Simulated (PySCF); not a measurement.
# HF/def2-SVP run of C3H7AlF− (SMILES C=C[CH2][AlH2-][F])

What is the vertical singlet–triplet gap of C3H7AlF− at HF/def2-SVP? Input form: a Python script.

Program for the calculation: PySCF 2.14.0.

### 1 The system as given

The species is C3H7AlF− (12 atoms), meant as a singlet with charge -1. SMILES: `C=C[CH2][AlH2-][F]`. The shape comes from GFN2-xTB, which is rough for such elements, and wasn't checked as a minimum. This is one conformer, not always the lowest.

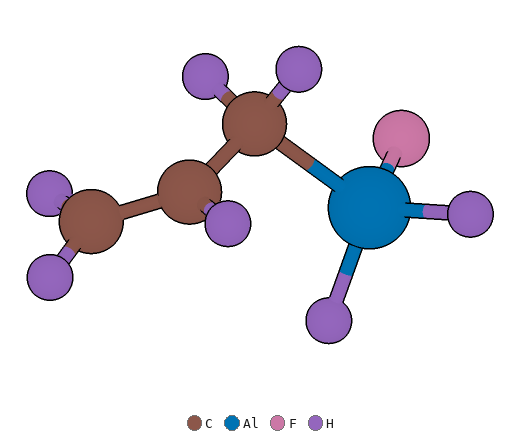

Viewed from a chosen angle; carbon brown, aluminium blue, fluorine pink, hydrogen purple.

### 2 The energy at HF/def2-SVP

input.py

```python
from pyscf import gto

system = gto.Mole()
system.atom = '''
C   -0.787110   0.391360   1.919800
C    0.137690  -0.162750   1.136750
C    0.719360   0.419090  -0.069060
Al  -0.020480  -0.474510  -1.811930
F    0.116620   0.643800  -3.073770
H   -1.231130  -0.133400   2.753640
H   -1.173290   1.380000   1.722230
H    0.477160  -1.167670   1.377880
H    1.801780   0.223110  -0.094300
H    0.583400   1.509480  -0.073350
H   -1.544120  -0.901500  -1.650090
H    0.920130  -1.727010  -2.137800
'''
system.verbose = 4
system.max_memory = 1860
system.charge = -1
system.basis = 'def2-svp'
system.build()

mf = system.RHF()
mf.conv_tol = 1e-10
mf.kernel()
if not mf.converged:
    mf = mf.newton().run(mf.mo_coeff, mf.mo_occ)

e_final = mf.e_tot
print('Final energy', e_final)
```

The run is started by

```
$ OMP_NUM_THREADS=1 python input.py
```

The log of the run:

```text
PySCF version 2.14.0

[INPUT] num. atoms = 12
[INPUT] num. electrons = 48
[INPUT] charge = -1
[INPUT] spin (= nelec alpha-beta = 2S) = 0
[INPUT] symmetry False subgroup None
[INPUT] Mole.unit = angstrom
[INPUT] Symbol           X                Y                Z      unit          X                Y                Z       unit  Magmom
[INPUT]  1 C     -0.787110000000   0.391360000000   1.919800000000 AA   -1.487422329906   0.739563216110   3.627896213940 Bohr   0.0
[INPUT]  2 C      0.137690000000  -0.162750000000   1.136750000000 AA    0.260196390091  -0.307552926773   2.148146172099 Bohr   0.0
[INPUT]  3 C      0.719360000000   0.419090000000  -0.069060000000 AA    1.359393384967   0.791965321544  -0.130504486162 Bohr   0.0
[INPUT]  4 Al    -0.020480000000  -0.474510000000  -1.811930000000 AA   -0.038701591031  -0.896693943367  -3.424051456883 Bohr   0.0
[INPUT]  5 F      0.116620000000   0.643800000000  -3.073770000000 AA    0.220379860647   1.216605678995  -5.808583469904 Bohr   0.0
[INPUT]  6 H     -1.231130000000  -0.133400000000   2.753640000000 AA   -2.326498523736  -0.252089465017   5.203625445647 Bohr   0.0
[INPUT]  7 H     -1.173290000000   1.380000000000   1.722230000000 AA   -2.217196764691   2.607822051900   3.254543023510 Bohr   0.0
[INPUT]  8 H      0.477160000000  -1.167670000000   1.377880000000 AA    0.901701717597  -2.206576503871   2.603815832516 Bohr   0.0
[INPUT]  9 H      1.801780000000   0.223110000000  -0.094300000000 AA    3.404870736719   0.421616795652  -0.178201173546 Bohr   0.0
[INPUT] 10 H      0.583400000000   1.509480000000  -0.073350000000 AA    1.102466221071   2.852503790508  -0.138611411237 Bohr   0.0
[INPUT] 11 H     -1.544120000000  -0.901500000000  -1.650090000000 AA   -2.917963903463  -1.703588101295  -3.118218180884 Bohr   0.0
[INPUT] 12 H      0.920130000000  -1.727010000000  -2.137800000000 AA    1.738793698996  -3.263575914385  -4.039856509095 Bohr   0.0

nuclear repulsion = 202.238883401172
number of shells = 53
number of NR pGTOs = 181
number of NR cGTOs = 109
basis = def2-svp
ecp = {}

******** <class 'pyscf.scf.hf.RHF'> ********
method = RHF
initial guess = minao
damping factor = 0
level_shift factor = 0
DIIS = <class 'pyscf.scf.diis.CDIIS'>
diis_start_cycle = 1
diis_space = 8
diis_damp = 0
SCF conv_tol = 1e-10
SCF conv_tol_grad = None
SCF max_cycles = 50
direct_scf = True
direct_scf_tol = 1e-13
Set gradient conv threshold to 1e-05
Initial guess from minao.
init E= -458.964338834421
  HOMO = -0.215337381611495  LUMO = 0.0500186850189261  gap/eV = 7.22071
cycle= 1 E= -458.777773918828  delta_E= 0.187  |g|= 0.598  |ddm|= 3.12
  HOMO = -0.143262602667343  LUMO = 0.307497351813186  gap/eV = 12.26580
cycle= 2 E= -458.849603022052  delta_E= -0.0718  |g|= 0.334  |ddm|=  0.8
  HOMO = -0.151883782615757  LUMO = 0.311089147463279  gap/eV = 12.59814
cycle= 3 E= -458.868119410046  delta_E= -0.0185  |g|= 0.0551  |ddm|= 0.256
  HOMO = -0.157222362659161  LUMO = 0.312494084409427  gap/eV = 12.78164
cycle= 4 E= -458.869377507305  delta_E= -0.00126  |g|= 0.00795  |ddm|= 0.105
  HOMO = -0.156166459489254  LUMO = 0.313210620289917  gap/eV = 12.77240
cycle= 5 E= -458.869411122897  delta_E= -3.36e-05  |g|= 0.00292  |ddm|= 0.0152
  HOMO = -0.15688834473717  LUMO = 0.313054986749531  gap/eV = 12.78781
cycle= 6 E= -458.869417071132  delta_E= -5.95e-06  |g|= 0.00103  |ddm|= 0.00699
  HOMO = -0.156923860901633  LUMO = 0.3130994706078  gap/eV = 12.78999
cycle= 7 E= -458.869417845268  delta_E= -7.74e-07  |g|= 0.000368  |ddm|= 0.00242
  HOMO = -0.156949296290538  LUMO = 0.313098789718361  gap/eV = 12.79066
cycle= 8 E= -458.86941791416  delta_E= -6.89e-08  |g|= 8.15e-05  |ddm|= 0.000835
  HOMO = -0.156954161810641  LUMO = 0.313099696601943  gap/eV = 12.79082
cycle= 9 E= -458.869417919761  delta_E= -5.6e-09  |g|= 4.5e-05  |ddm|= 0.000182
  HOMO = -0.156954584797752  LUMO = 0.31309765081974  gap/eV = 12.79077
cycle= 10 E= -458.869417920935  delta_E= -1.17e-09  |g|= 1.27e-05  |ddm|= 0.000103
  HOMO = -0.156954184966797  LUMO = 0.313097721758767  gap/eV = 12.79076
cycle= 11 E= -458.869417921104  delta_E= -1.7e-10  |g|= 2.74e-06  |ddm|= 5.55e-05
  HOMO = -0.156954486528291  LUMO = 0.313097298443537  gap/eV = 12.79076
cycle= 12 E= -458.869417921109  delta_E= -5e-12  |g|= 1.06e-06  |ddm|= 9.45e-06
  HOMO = -0.156954318015707  LUMO = 0.313097396960149  gap/eV = 12.79076
Extra cycle  E= -458.869417921108  delta_E= 1.48e-12  |g|= 5.08e-07  |ddm|= 2.27e-06
converged SCF energy = -458.869417921108
Final energy -458.8694179211078
```

It took 2.4 s on 1 thread of Arm Neoverse V2, shared host; peak memory 0.25 GiB.

### 3 The triplet

input.py

```python
from pyscf import gto, scf

system = gto.M(
    atom='''
C     -0.787110     0.391360     1.919800
C      0.137690    -0.162750     1.136750
C      0.719360     0.419090    -0.069060
Al    -0.020480    -0.474510    -1.811930
F      0.116620     0.643800    -3.073770
H     -1.231130    -0.133400     2.753640
H     -1.173290     1.380000     1.722230
H      0.477160    -1.167670     1.377880
H      1.801780     0.223110    -0.094300
H      0.583400     1.509480    -0.073350
H     -1.544120    -0.901500    -1.650090
H      0.920130    -1.727010    -2.137800
''',
    verbose=4,
    basis='def2-svp',
    max_memory=1860,
    spin=2,
    charge=-1,
)

myscf = scf.UHF(system)
myscf.conv_tol = 1e-10
myscf.kernel()
if not myscf.converged:
    myscf = myscf.newton().run(myscf.mo_coeff, myscf.mo_occ)

e_final = myscf.e_tot
print('E(%s) = %.9f' % ('HF', e_final))
```

The run is started by

```
$ OMP_NUM_THREADS=1 python input.py
```

The log of the run:

```text
PySCF version 2.14.0

[... 47 lines left out ...]
WARN: HOMO 0.0500186850189261 >= LUMO -0.215337381611495
[... 70 lines left out ...]
converged SCF energy = -458.742890600583  <S^2> = 2.0221098  2S+1 = 3.0147038
E(HF) = -458.742890601
```

Run time: 4.2 s. Hardware: 1 thread of Arm Neoverse V2, shared host; peak memory 0.24 GiB.

### 4 Outcome

Level: HF/def2-SVP.

| quantity | value |
| --- | --- |
| singlet: total energy | -458.86942 Eh |
| singlet: HOMO energy | -4.27 eV |
| singlet: LUMO energy | 8.52 eV |
| singlet: HOMO–LUMO gap (to an unbound level, set by the basis) | 12.79 eV |
| triplet: total energy | -458.74289 Eh |
| triplet: HOMO energy (highest over α and β) | -1.30 eV |
| triplet: LUMO energy (lowest over α and β) | 5.60 eV |
| triplet: ⟨S²⟩ | 2.022 |
| vertical energy of the triplet above the singlet | 3.443 eV |

In words: At this shape the triplet lies 3.44 eV (332 kJ/mol) above the singlet. Mulliken charges (triplet) run from -0.61 on F5 to +1.02 on Al4.
